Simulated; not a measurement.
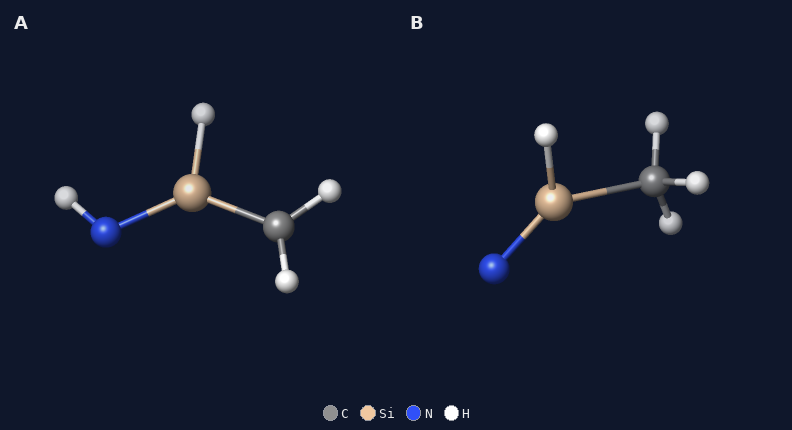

2 stationary structures of one formula. State: charge −1, singlet. Geometries: PBE-D4/def2-SVPD. Electronic energies: PBE-D4/def2-SVPD, without zero-point energy. No frequency run is at hand to confirm each as a minimum. Each is one conformer, not always the lowest.

### Which structure is the most stable?

A is lowest (Cs); B lies 84.5 kJ/mol above it.

Of two timed runs behind this (inputs of 7 atoms), the shorter took 13 s of wall time and the longer 23 s, on 2 threads of Intel Xeon Platinum 8259CL. The hosts were shared with other jobs. The program was a development build.
